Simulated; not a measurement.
# triplet PNH4: levels of theory compared

We compute a comparison of 6 runs (U-wB97M-V/STO-3G, UBHLYP/STO-3G, UCAM-B3LYP/STO-3G, UHSE06/STO-3G, UPBE/STO-3G, UCCSD/STO-3G) of triplet PNH4. 

The results are computed with an electronic-structure code.

53 further runs of the same task are left out: 2 that didn't finish, 51 set aside as unsound or not needed.

## (1) The system as given

The species is PNH4 (6 atoms), meant as a triplet with charge 0. As SMILES of the parent species, `N=[PH3]`. The coordinates come from a GFN2-xTB relaxation. That shape belongs to the parent species and isn't relaxed for this state.

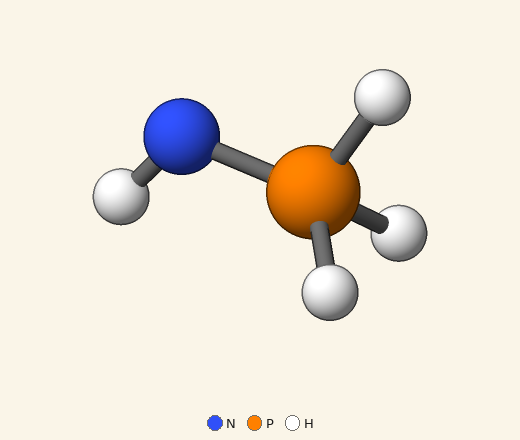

Viewed from a chosen angle; nitrogen blue, phosphorus orange, hydrogen white.

## (2) A single-point energy at U-wB97M-V/STO-3G (run 1)

The input, in.yaml:

```yaml
crystal:
  periodic: [false, false, false]
  atoms:
    - {symbol: N, position_ang: [0.614450, -0.712610, 0.868100]}
    - {symbol: P, position_ang: [-0.156770, 0.225050, -0.081540]}
    - {symbol: H, position_ang: [1.035260, -1.519270, 0.433750]}
    - {symbol: H, position_ang: [-1.299680, -0.179570, -0.781270]}
    - {symbol: H, position_ang: [0.465280, 0.930830, -1.118320]}
    - {symbol: H, position_ang: [-0.658550, 1.255570, 0.679280]}
basis:
  gaussian:
    orbitals: STO-3G
magnetization:
  spin_polarized: true
  initial_magnetization: 2
hamiltonian:
  xc: {name: wB97M-V}
accuracy: high
```

The run is started by

```console
$ dft run in.yaml --threads 1 --pin off --max-ram 2610MiB --events-out events.jsonl --progress --plain --runs-dir runs
```

The log of the run:

```text
Warning: RAYON_NUM_THREADS=1 ignored (pool sized by the plan → 1); use --threads N
Functional definition: wB97M-V
  name "wB97M-V"
  parameter omega = 0.3/bohr
  parameter cx = 0.15
  parameter cx01 = 1.007
  parameter cx10 = 0.259
  parameter css00 = 0.443
  parameter css04 = -1.437
  parameter css10 = -4.535
  parameter css20 = -3.390
  parameter css43 = 4.278
  parameter cos00 = 1.000
  parameter cos10 = 1.358
  parameter cos20 = 2.924
  parameter cos21 = -8.812
  parameter cos60 = -1.390
  parameter cos61 = 9.142
  parameter b = 6.0
  parameter c = 0.01
  gx(w, u) = 1 - cx + cx01*u + cx10*w
  gss(w, u) = css00 + css04*u^4 + css10*w + css20*w^2 + css43*w^4*u^3
  gos(w, u) = cos00 + cos10*w + (cos20 + cos21*u)*w^2 + (cos60 + cos61*u)*w^6
  exchange = spin_sum(e_x_unif_sr(omega)*gx(b97_w, b97_u_x)) + cx*exact_x_sr(omega) + exact_x_lr(omega)
  correlation = spin_sum(e_c_pw_mod_same_spin*gss(b97_w, b97_u_same))
      + integral(e_c_pw_mod_opposite_spin*gos(b97_w_opposite, b97_u_opposite)) + vv10(b, c)
315 factors; integrals over basis functions are off by at most 1.1e-8 eV
140 factors; integrals over basis functions are off by at most 5.9e-10 eV
mean field evaluation 1: about -10707.0311 eV, gradient 1.1e1 eV
mean field evaluation 2: about -10707.8807 eV, gradient 4.9e0 eV
mean field evaluation 4: about -10708.0560 eV, gradient 3.6e-1 eV
mean field evaluation 8: about -10708.0550 eV, gradient 2.5e-2 eV
mean field evaluation 16: about -10708.0551 eV, gradient 3.6e-4 eV
mean field evaluation 32: about -10707.9387 eV, gradient 1.3e0 eV
mean field -10708.05505674 eV, -393.5137651547 hartree, gradient 6.4e-8 eV, S^2 2.011914; 4 other end points of the search recorded, 0 dependent functions left out
reference -10708.05505915 eV, -393.5137652435 hartree; 14, 12 occupied and 4, 6 virtual orbitals, 315 factors
Total energy: -10708.05505915 eV, -393.5137652435 hartree
```

It took 25 s on 1 thread of Intel Xeon Platinum 8259CL at 2.50GHz (Skylake/Cascade Lake), shared host; peak memory 0.51 GiB.

## (3) A single-point energy at UBHLYP/STO-3G (run 2)

The input, run.yaml:

```yaml
crystal:
  periodic: [false, false, false]
  atoms:
    - {symbol: N, position_ang: [0.614450, -0.712610, 0.868100]}
    - {symbol: P, position_ang: [-0.156770, 0.225050, -0.081540]}
    - {symbol: H, position_ang: [1.035260, -1.519270, 0.433750]}
    - {symbol: H, position_ang: [-1.299680, -0.179570, -0.781270]}
    - {symbol: H, position_ang: [0.465280, 0.930830, -1.118320]}
    - {symbol: H, position_ang: [-0.658550, 1.255570, 0.679280]}
basis:
  gaussian:
    orbitals: STO-3G
magnetization:
  spin_polarized: true
  initial_magnetization: 2
hamiltonian:
  xc: {name: BHLYP}
accuracy: high
```

The run is started by

```console
$ dft run run.yaml --threads 1 --pin off --max-ram 2610MiB --events-out events.jsonl --progress --plain --runs-dir runs
```

The log of the run:

```text
Warning: RAYON_NUM_THREADS=1 ignored (pool sized by the plan → 1); use --threads N
Functional definition: BHLYP
  name "BHLYP"
  parameter a = 0.5
  exchange = (1 - a)*b88_x + a*exact_x
  correlation = lyp_c
315 factors; integrals over basis functions are off by at most 1.1e-8 eV
mean field evaluation 1: about -10705.8867 eV, gradient 1.2e1 eV
mean field evaluation 2: about -10706.7764 eV, gradient 5.8e0 eV
mean field evaluation 4: about -10707.0264 eV, gradient 3.6e-1 eV
mean field evaluation 8: about -10707.0731 eV, gradient 1.6e-2 eV
mean field evaluation 16: about -10707.0731 eV, gradient 7.2e-5 eV
mean field evaluation 32: about -10706.9621 eV, gradient 1.4e0 eV
mean field -10707.07314551 eV, -393.4776805828 hartree, gradient 5.9e-8 eV, S^2 2.022167; 2 other end points of the search recorded, 0 dependent functions left out
reference -10707.07316314 eV, -393.4776812306 hartree; 14, 12 occupied and 4, 6 virtual orbitals, 315 factors
Total energy: -10707.07316314 eV, -393.4776812306 hartree
```

Wall time 2.5 s (1 thread of Intel Xeon Platinum 8259CL at 2.50GHz (Skylake/Cascade Lake), shared host); peak memory 0.14 GiB.

Runs 3 to 5 aren't shown in full; the table further down has their settings and results.

## (4) The energy at UCCSD/STO-3G (run 6)

The input, job.yaml:

```yaml
basis:
  gaussian: {orbitals: STO-3G}
crystal:
  periodic: [false, false, false]
  atoms:
    - symbol: "N"
      position_ang: [0.614450, -0.712610, 0.868100]
    - symbol: P
      position_ang: [-0.156770, 0.225050, -0.081540]
    - symbol: H
      position_ang: [1.035260, -1.519270, 0.433750]
    - symbol: H
      position_ang: [-1.299680, -0.179570, -0.781270]
    - symbol: H
      position_ang: [0.465280, 0.930830, -1.118320]
    - symbol: H
      position_ang: [-0.658550, 1.255570, 0.679280]
magnetization: {spin_polarized: true, initial_magnetization: 2}
accuracy: high
correlation: {method: ccsd, frozen_orbitals: {H: 0, "N": 1, P: 5}}
scf: {omitted_lower_state_checks: [cluster_reference, increment]}
```

The run is started by

```console
$ dft run job.yaml --threads 1 --pin off --max-ram 2610MiB --events-out events.jsonl --progress --plain --runs-dir runs
```

The log of the run, cut to the lines that bear on the results:

```text
Warning: RAYON_NUM_THREADS=1 ignored (pool sized by the plan → 1); use --threads N
Functional definition: HF
  name "HF"
[...]
315 factors; integrals over basis functions are off by at most 1.1e-8 eV
[...]
mean field -10682.67035136 eV, -392.5808944384 hartree, gradient 2.5e-8 eV, S^2 2.051312; 2 other end points of the search recorded, 0 dependent functions left out
6 core orbitals not correlated: weight in the atoms' cores, before any rotation towards them, 1.000 or more for the frozen orbitals, at most 0.000 for the correlated occupied ones
reference -10682.67035136 eV, -392.5808944384 hartree; 8, 6 occupied and 4, 6 virtual orbitals, 315 factors
second order -1.76347152 eV of doubles, -0.00000000 eV of singles
cycle   1  -2.28154838 eV  change   -5.2e-1 eV  update   6.7e-2
[...]
cycle  34  -2.65959312 eV  change  -9.1e-10 eV  update  5.9e-10
Total energy: -10685.32994448 eV, -392.6786326829 hartree
Checks for a lower state left out: cluster_reference, increment
```

Wall time 0.36 s (1 thread of Intel Xeon Platinum 8259CL at 2.50GHz (Skylake/Cascade Lake), shared host).

## (5) All runs side by side

| run | level | frozen core orbitals | energy (Eh) | ⟨S²⟩ | wall time |
| --- | --- | --- | --- | --- | --- |
| 1 | U-wB97M-V/STO-3G | – | -393.513765 | 2.012 | 25 s |
| 2 | UBHLYP/STO-3G | – | -393.477681 | 2.022 | 2.5 s |
| 3 | UCAM-B3LYP/STO-3G | – | -393.451890 | 2.015 | 3.3 s |
| 4 | UHSE06/STO-3G | – | -393.312336 | 2.013 | 2.9 s |
| 5 | UPBE/STO-3G | – | -393.262140 | 2.007 | 2.9 s |
| 6 | UCCSD/STO-3G | 6 | -392.678633 | 2.051 | 0.36 s |

## (6) Results

```
                                          quantity          value
                               run 6: total energy  -392.67863 Eh
run 6: correlation energy (6 core orbitals frozen)      -97.7 mEh
          run 6: ⟨S²⟩ of the reference determinant          2.051
                              run 6: T1 diagnostic          0.014
```

Totals of different functionals can't be ranked against each other. In runs 1, 2, 3, 4, 5, 6 the basis is minimal, so the values are rough. All runs together took 37 s, the longest 25 s.
